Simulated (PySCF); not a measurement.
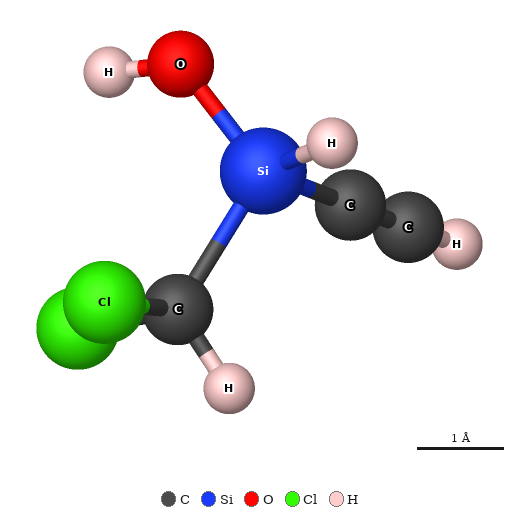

*The starting structure (ball-and-stick view, seen at a tilt).*

Bond lengths as drawn: C–C 1.24 Å, C–Cl 1.77 Å, C–H 1.03 to 1.10 Å, C–Si 1.87 to 1.93 Å, H–O 0.97 Å, H–Si 1.47 Å and O–Si 1.60 Å.

C3H4Cl2OSi: geometry relaxation

C3H4Cl2OSi, computed with PBE0-D3(BJ)/def2-SVP geometry optimisation, gas phase (PySCF 2.14.0).

## Input file
```
{"job": {"xc": "PBE0", "basis": "def2-SVP", "d3": "d3bj", "grid": 1, "shake": 0.01, "kind": "geom"}, "charge": 0, "multiplicity": 1}
C      2.562880    -1.034340     0.223460
C      1.576870    -0.300970     0.088330
Si     0.090900     0.806470    -0.121100
O     -0.258090     1.084830    -1.652410
C     -1.313790    -0.180720     0.749710
Cl    -1.678770    -1.641770    -0.180110
Cl    -2.767960     0.820560     0.878230
H      3.395400    -1.630810     0.326210
H      0.249100     2.131950     0.497130
H     -0.730220     0.428130    -2.184620
H     -1.088210    -0.509150     1.778680
```

The first line tells a small driver script what to run in PySCF; the rest is the geometry in Å.

Machine: 1 CPU thread, shared host.

Command:
```bash
OMP_NUM_THREADS=1 python <driver script> task.json out
```

## What the program printed
```
step   0  E = -1400.65493238  max force = 0.063385
step   1  E = -1400.66088572  max force = 0.003761
step   2  E = -1400.66117572  max force = 0.001946
step   3  E = -1400.66133428  max force = 0.001789
step   4  E = -1400.66141436  max force = 0.001490
step   5  E = -1400.66145483  max force = 0.000961
step   6  E = -1400.66147278  max force = 0.000558
step   7  E = -1400.66147905  max force = 0.000627
step   8  E = -1400.66148135  max force = 0.000525
step   9  E = -1400.66148204  max force = 0.000448
optimisation converged
```

## Trajectory as extended XYZ (Å, eV, eV/Å), 10 frames, from step=0 to step=9
```
11
Properties=species:S:1:pos:R:3:forces:R:3 step=0 energy=-38113.76205
C     2.5629   -1.0343    0.2235   -3.2594   2.4461  -0.4355
C     1.5769   -0.3010    0.0883    1.1561  -0.6841   0.1619
Si    0.0909    0.8065   -0.1211    0.6107  -1.0643   1.8871
O    -0.2581    1.0848   -1.6524   -0.7352   0.0570  -2.0976
C    -1.3138   -0.1807    0.7497    0.1108   0.2061   0.3105
Cl   -1.6788   -1.6418   -0.1801    0.1267  -0.3789  -0.3173
Cl   -2.7680    0.8206    0.8782   -0.2932   0.4064   0.0350
H     3.3954   -1.6308    0.3262    1.7149  -1.2792   0.2306
H     0.2491    2.1319    0.4971    0.1571   0.0659   0.2320
H    -0.7302    0.4281   -2.1846    0.2300   0.1599   0.2055
H    -1.0882   -0.5091    1.7787    0.1814   0.0651  -0.2121
11
Properties=species:S:1:pos:R:3:forces:R:3 step=1 energy=-38113.92404
C     2.6244   -0.9347    0.1720    0.0440  -0.1934   0.1348
C     1.5821   -0.3064    0.1151   -0.0464   0.1385  -0.0391
Si    0.0814    0.7483   -0.0659    0.1572  -0.1574  -0.1068
O    -0.2697    1.0195   -1.6558   -0.0410   0.1446   0.0272
C    -1.3745   -0.1741    0.7491   -0.0568   0.0988  -0.0002
Cl   -1.7272   -1.6231   -0.2376    0.0171  -0.0172  -0.0031
Cl   -2.7900    0.9091    0.8464    0.0661  -0.0307  -0.0161
H     3.5277   -1.5264    0.2515   -0.1899   0.1783  -0.0566
H     0.2824    2.0577    0.5943    0.0168  -0.0034   0.0015
H    -0.7306    0.3236   -2.1343    0.0105  -0.0938   0.0319
H    -1.1696   -0.5192    1.7696    0.0223  -0.0643   0.0265
11
Properties=species:S:1:pos:R:3:forces:R:3 step=2 energy=-38113.93194
C     2.6034   -0.9383    0.1877   -0.0286  -0.1001   0.0929
C     1.5712   -0.2978    0.1145    0.0445   0.0738  -0.0524
Si    0.0841    0.7559   -0.0759    0.0182  -0.0467  -0.0200
O    -0.2811    1.0272   -1.6618   -0.0479   0.0974  -0.0176
C    -1.3615   -0.1746    0.7446   -0.0394   0.0647   0.0468
Cl   -1.7082   -1.6219   -0.2476   -0.0006  -0.0261  -0.0207
Cl   -2.7782    0.9017    0.8511    0.0174  -0.0230  -0.0007
H     3.5003   -1.5279    0.2705    0.0031   0.0320  -0.0214
H     0.2874    2.0638    0.5867    0.0079   0.0067  -0.0108
H    -0.7330    0.3153   -2.1270    0.0186  -0.0587   0.0170
H    -1.1479   -0.5293    1.7617    0.0067  -0.0200  -0.0132
11
Properties=species:S:1:pos:R:3:forces:R:3 step=3 energy=-38113.93625
C     2.5859   -0.9450    0.2099   -0.0920   0.0022   0.0399
C     1.5675   -0.2864    0.1105    0.0846   0.0249  -0.0635
Si    0.0853    0.7675   -0.0899   -0.0449  -0.0004   0.0685
O    -0.3006    1.0387   -1.6709   -0.0355   0.0193  -0.0317
C    -1.3496   -0.1740    0.7397   -0.0089   0.0356   0.0354
Cl   -1.6910   -1.6182   -0.2624   -0.0062  -0.0165  -0.0236
Cl   -2.7722    0.8883    0.8651   -0.0061  -0.0126   0.0084
H     3.4774   -1.5362    0.3022    0.0861  -0.0481   0.0086
H     0.2898    2.0764    0.5707    0.0020   0.0058  -0.0181
H    -0.7328    0.3035   -2.1207    0.0216  -0.0164  -0.0072
H    -1.1231   -0.5404    1.7502   -0.0006   0.0062  -0.0168
11
Properties=species:S:1:pos:R:3:forces:R:3 step=4 energy=-38113.93843
C     2.5729   -0.9481    0.2294   -0.0454   0.0203   0.0079
C     1.5683   -0.2730    0.1037    0.0470   0.0145  -0.0547
Si    0.0835    0.7782   -0.1011   -0.0477   0.0125   0.0766
O    -0.3191    1.0448   -1.6798   -0.0125  -0.0372  -0.0160
C    -1.3409   -0.1734    0.7371    0.0050   0.0097   0.0104
Cl   -1.6787   -1.6128   -0.2773   -0.0046  -0.0028  -0.0087
Cl   -2.7705    0.8734    0.8849   -0.0109  -0.0017   0.0098
H     3.4598   -1.5448    0.3359    0.0572  -0.0448   0.0178
H     0.2874    2.0907    0.5524   -0.0040   0.0056  -0.0156
H    -0.7249    0.2889   -2.1213    0.0187   0.0154  -0.0189
H    -1.1013   -0.5498    1.7407   -0.0028   0.0085  -0.0086
11
Properties=species:S:1:pos:R:3:forces:R:3 step=5 energy=-38113.93953
C     2.5658   -0.9456    0.2426   -0.0037   0.0160  -0.0051
C     1.5710   -0.2600    0.0969    0.0119   0.0031  -0.0259
Si    0.0795    0.7849   -0.1082   -0.0267   0.0108   0.0326
O    -0.3295    1.0437   -1.6875    0.0059  -0.0494   0.0096
C    -1.3366   -0.1737    0.7372    0.0084  -0.0085  -0.0078
Cl   -1.6733   -1.6094   -0.2855   -0.0013   0.0064   0.0068
Cl   -2.7716    0.8613    0.9039   -0.0060   0.0060   0.0049
H     3.4483   -1.5487    0.3641    0.0077  -0.0142   0.0120
H     0.2795    2.1025    0.5359   -0.0083   0.0034  -0.0089
H    -0.7095    0.2753   -2.1305    0.0121   0.0229  -0.0173
H    -1.0870   -0.5563    1.7357    0.0001   0.0034  -0.0011
11
Properties=species:S:1:pos:R:3:forces:R:3 step=6 energy=-38113.94002
C     2.5634   -0.9393    0.2511    0.0202   0.0016  -0.0047
C     1.5729   -0.2499    0.0932   -0.0130  -0.0016   0.0035
Si    0.0747    0.7873   -0.1121   -0.0035   0.0056  -0.0142
O    -0.3309    1.0378   -1.6940    0.0096  -0.0287   0.0236
C    -1.3358   -0.1751    0.7383    0.0048  -0.0165  -0.0144
Cl   -1.6733   -1.6101   -0.2857    0.0008   0.0091   0.0134
Cl   -2.7734    0.8544    0.9157   -0.0008   0.0079  -0.0007
H     3.4424   -1.5467    0.3840   -0.0197   0.0101   0.0026
H     0.2673    2.1098    0.5238   -0.0079   0.0016  -0.0027
H    -0.6909    0.2646   -2.1445    0.0060   0.0112  -0.0097
H    -1.0800   -0.5588    1.7346    0.0035  -0.0002   0.0033
11
Properties=species:S:1:pos:R:3:forces:R:3 step=7 energy=-38113.94019
C     2.5633   -0.9319    0.2582    0.0175  -0.0031  -0.0030
C     1.5731   -0.2434    0.0941   -0.0165  -0.0049   0.0205
Si    0.0707    0.7871   -0.1149    0.0091   0.0026  -0.0323
O    -0.3274    1.0304   -1.6994    0.0038  -0.0041   0.0199
C    -1.3367   -0.1767    0.7385    0.0007  -0.0154  -0.0113
Cl   -1.6749   -1.6140   -0.2812    0.0015   0.0067   0.0111
Cl   -2.7751    0.8516    0.9184    0.0006   0.0052  -0.0034
H     3.4405   -1.5404    0.3979   -0.0187   0.0154  -0.0015
H     0.2543    2.1134    0.5155   -0.0041   0.0002  -0.0003
H    -0.6736    0.2559   -2.1575    0.0026  -0.0029  -0.0029
H    -1.0777   -0.5579    1.7349    0.0036   0.0002   0.0032
11
Properties=species:S:1:pos:R:3:forces:R:3 step=8 energy=-38113.94025
C     2.5637   -0.9233    0.2681    0.0073  -0.0027  -0.0030
C     1.5722   -0.2378    0.0991   -0.0123  -0.0050   0.0257
Si    0.0669    0.7860   -0.1182    0.0123   0.0004  -0.0270
O    -0.3220    1.0215   -1.7054   -0.0036   0.0131   0.0053
C    -1.3385   -0.1785    0.7369   -0.0019  -0.0080  -0.0046
Cl   -1.6757   -1.6201   -0.2754    0.0015   0.0017   0.0046
Cl   -2.7777    0.8499    0.9142   -0.0004   0.0009  -0.0040
H     3.4407   -1.5304    0.4126   -0.0058   0.0102  -0.0008
H     0.2404    2.1161    0.5071    0.0008  -0.0004  -0.0003
H    -0.6556    0.2453   -2.1695    0.0008  -0.0122   0.0022
H    -1.0778   -0.5546    1.7350    0.0012   0.0020   0.0019
11
Properties=species:S:1:pos:R:3:forces:R:3 step=9 energy=-38113.94027
C     2.5644   -0.9111    0.2851   -0.0059   0.0019  -0.0048
C     1.5705   -0.2310    0.1098   -0.0029  -0.0046   0.0222
Si    0.0625    0.7846   -0.1232    0.0093  -0.0028  -0.0061
O    -0.3144    1.0083   -1.7142   -0.0094   0.0230  -0.0151
C    -1.3419   -0.1802    0.7329   -0.0032   0.0047   0.0043
Cl   -1.6742   -1.6293   -0.2684    0.0015  -0.0050  -0.0039
Cl   -2.7834    0.8471    0.9013   -0.0016  -0.0043  -0.0038
H     3.4427   -1.5141    0.4349    0.0101   0.0007   0.0031
H     0.2233    2.1197    0.4946    0.0054  -0.0007  -0.0014
H    -0.6321    0.2281   -2.1823   -0.0006  -0.0168   0.0061
H    -1.0810   -0.5480    1.7341   -0.0028   0.0039  -0.0006
```

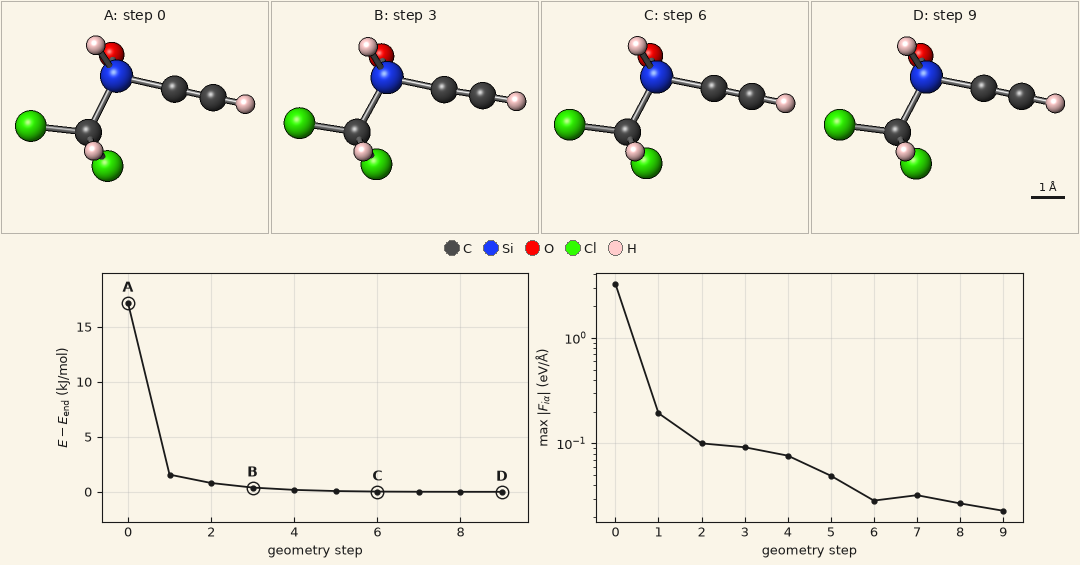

*Frames of the relaxation (ball-and-stick view, seen at a tilt) above the curves, on which the letters mark them (steps are counted from 0).*

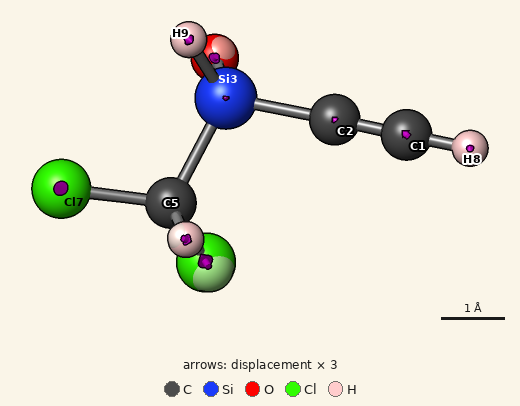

*Start (faint) and end (solid) with the displacements as pink arrows, magnified 3 times (ball-and-stick view, seen at a tilt). The two geometries are laid on each other by the best rigid fit.*

The energy falls by 17.2 kJ/mol in 9 geometry steps. Largest force component: 3.3 eV/Å at the start, 0.023 eV/Å at the end. H10 moves most after the best rigid fit: 0.15 Å. Largest moves by element: H 0.15 Å, Cl 0.12 Å, O 0.07 Å, C 0.06 Å, Si 0.03 Å. Among the contacts that change: Si3–O4 1.595 → 1.650 Å, C1–H8 1.029 → 1.076 Å, C2–Si3 1.865 → 1.833 Å, C5–Cl6 1.770 → 1.792 Å. Among the angles that change: Si3–O4–H10 121.1° → 115.7°, C2–Si3–H9 113.7° → 110.9°, C2–Si3–C5 103.1° → 105.6°. (Atoms are counted from 1 in the order of the input.)

## Summary

```json
{"quantity": "outcome", "value": "converged"}
{"quantity": "total energy", "value": "−1400.661482 hartree"}
{"quantity": "dipole moment", "value": "2.17 D"}
{"quantity": "point group", "value": "C1"}
{"quantity": "wall time", "value": "83 s"}
{"quantity": "peak memory", "value": "0.55 GiB"}
```

Hardware used: one thread of Arm Neoverse V1. The machine was shared with other jobs.
